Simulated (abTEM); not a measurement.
# Diffracted beams against thickness: ZnAu along [110]

ZnAu, cubic, space group Pm3̄m (No. 221), with a = 3.191 Å. A parallel beam of 200 keV electrons enters along [110]; the intensities behind ever thicker crystals come from a multislice simulation (abTEM), averaged over 3 snapshots of vibrating atoms. Each diffracted beam stands for itself alone; its equivalents by symmetry are as strong.

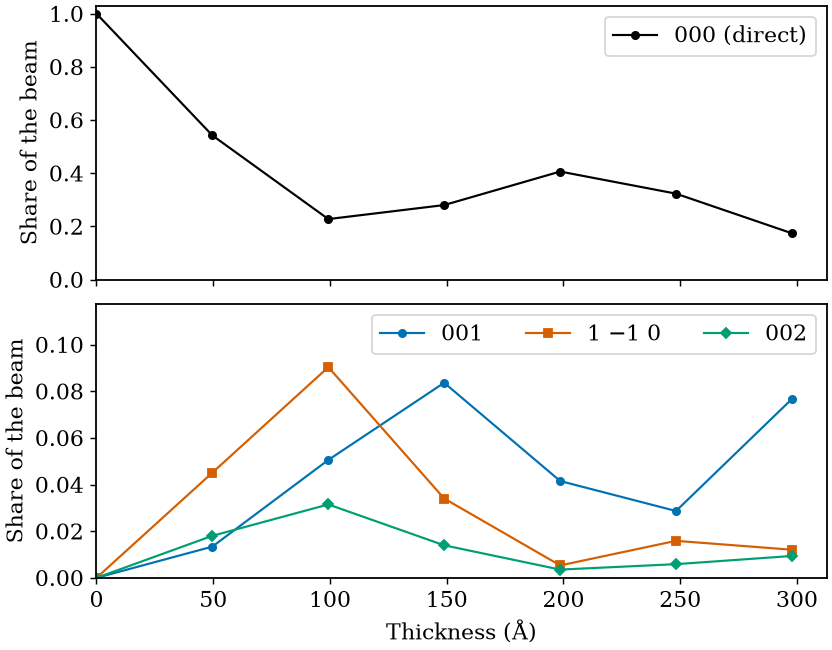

The direct beam falls to 23 % near 99 Å and is back at 41 % near 199 Å. This swing comes from repeated scattering: what leaves the direct beam returns to it further down. The strongest diffracted beam, 1 −1 0, reaches 9.0 % at 99 Å. The potential includes the change by bonding. With free atoms instead, the largest difference among the thicknesses shown is on 000 at 248 Å: 33.3 instead of 32.3 %. The points lie 50 Å apart, so quicker swings would not show. The run says nothing on whether this crystal structure is the stable one.

Measured cost: 39 s on 1 thread of Arm Neoverse V1, shared host (abTEM, diffraction pattern, ZnAu).
